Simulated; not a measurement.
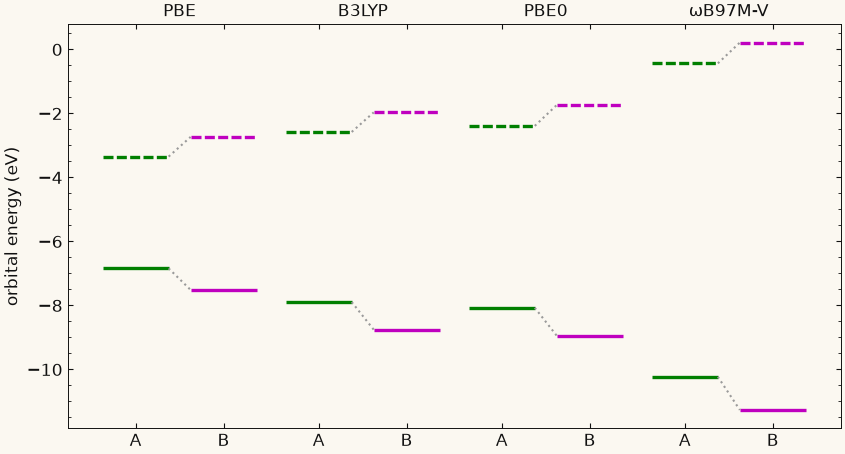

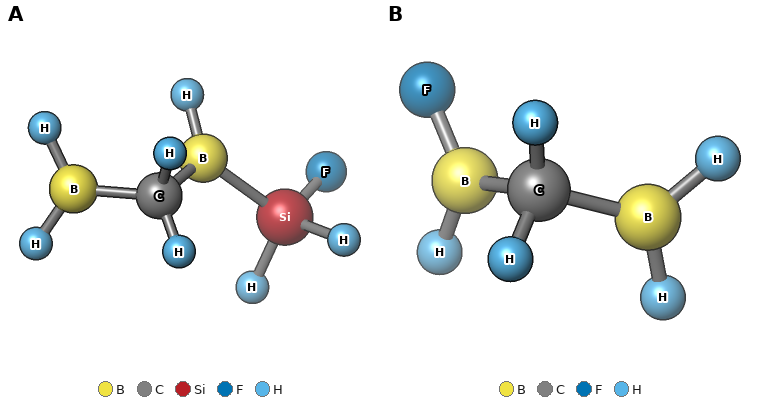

One change: A, CH₇B₂FSi (SMILES BCB[SiH2]F), becomes B, CH₅B₂F (SMILES BCBF). SiH₂F (bound through Si) on B is replaced by F. HOMO (solid) and LUMO (dashed) computed in def2-TZVPP at PBE0-D4/def2-TZVP geometries, both minima by their frequencies, gas phase. Empty levels above zero depend strongly on the basis.

What does the change do to HOMO and LUMO?

PBE: the HOMO falls by 0.67 eV, the LUMO rises by 0.62 eV, and the separation goes from 3.49 to 4.78 eV. B3LYP: the HOMO falls by 0.86 eV, the LUMO rises by 0.61 eV, and the separation goes from 5.31 to 6.79 eV. PBE0: the HOMO falls by 0.87 eV, the LUMO rises by 0.65 eV, and the separation goes from 5.68 to 7.21 eV. ωB97M-V: the HOMO falls by 1.04 eV, the LUMO rises by 0.65 eV, and the separation goes from 9.79 to 11.48 eV.

Do the functionals agree on the effect?

They agree on the direction for both levels; the HOMO shift lies between −1.04 and −0.67 eV and the LUMO shift between 0.61 and 0.65 eV, while the separations themselves differ by up to 6.7 eV between functionals.

Note: one conformer of each flexible molecule.
